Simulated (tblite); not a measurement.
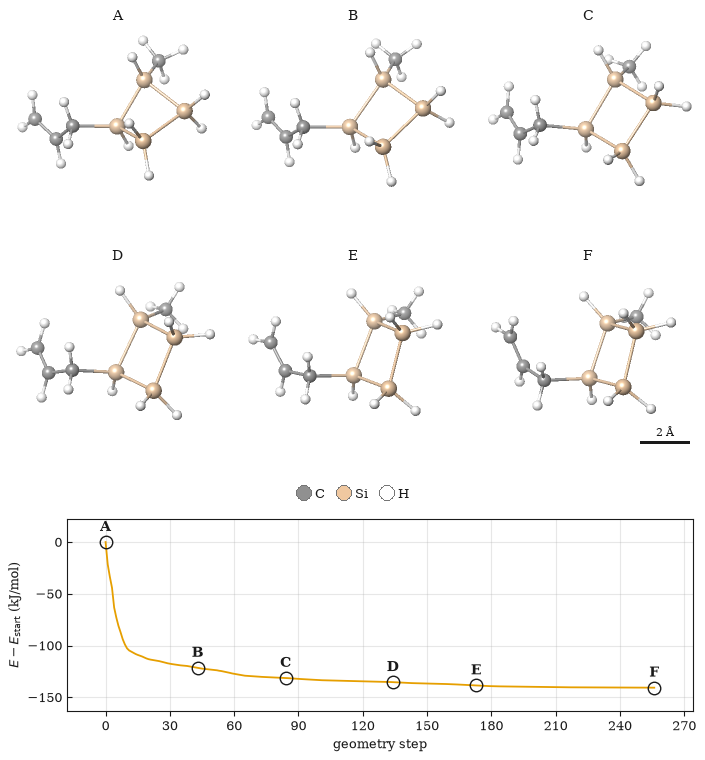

Frames of a relaxation of C4H14Si4, marked on the history of the run. Style: ball-and-stick. Shown from a free direction.

These are results of GFN2-xTB geometry optimisation, gas phase in tblite 0.8.0, not measurements. 

Describe the path.

Answer. An H atom moves most after the best rigid fit: 2.54 Å. Largest moves by element: H 2.54 Å, Si 1.26 Å, C 1.21 Å. Some distances before and after: Si–Si 3.023 → 3.349 Å, Si–Si 2.213 → 2.372 Å, Si–Si 2.243 → 2.357 Å, Si–Si 2.265 → 2.370 Å. Bond angles that change, for instance: H–Si–H 117.3° → 102.8°, H–Si–H 116.5° → 102.5°, C–Si–H 117.2° → 104.2°. Among other motions, torsion angles change about Si–Si by about 50°, C–Si by about 50°, Si–Si by about 45°. After 256 geometry steps the energy has fallen by 140.7 kJ/mol. From step 0 to 43: H atoms move most (0.80 Å), energy −121.6 kJ/mol. From step 43 to 84: H atoms move most (0.86 Å), energy −9.78 kJ/mol. From step 84 to 134: an H atom moves most (0.79 Å), energy −4.02 kJ/mol. From step 134 to 173: an H atom moves most (0.82 Å), energy −3.16 kJ/mol. From step 173 to 256: an H atom moves most (0.58 Å), energy −2.17 kJ/mol.

| step | E − E(0), kJ/mol |
| --- | --- |
| 0 | 0.00 |
| 1 | -21.59 |
| 2 | -33.63 |
| 3 | -44.18 |
| 4 | -63.27 |
| 5 | -72.84 |
| 6 | -80.92 |
| 7 | -87.18 |
| 8 | -93.87 |
| 9 | -98.87 |
| 10 | -102.66 |
| 23 | -114.29 |
| 36 | -119.30 |
| 49 | -123.26 |
| 62 | -128.04 |
| 75 | -130.53 |
| 88 | -131.91 |
| 101 | -133.50 |
| 114 | -134.23 |
| 127 | -134.90 |
| 139 | -135.94 |
| 152 | -136.79 |
| 165 | -137.75 |
| 178 | -139.10 |
| 191 | -139.61 |
| 204 | -139.99 |
| 217 | -140.35 |
| 230 | -140.47 |
| 243 | -140.61 |
| 256 | -140.69 |

The GFN2-xTB geometry optimisation behind this (22 atoms in its input) needed 3.4 s on one thread of Arm Neoverse V1, with a peak memory of 0.18 GiB. The host was shared with other jobs.
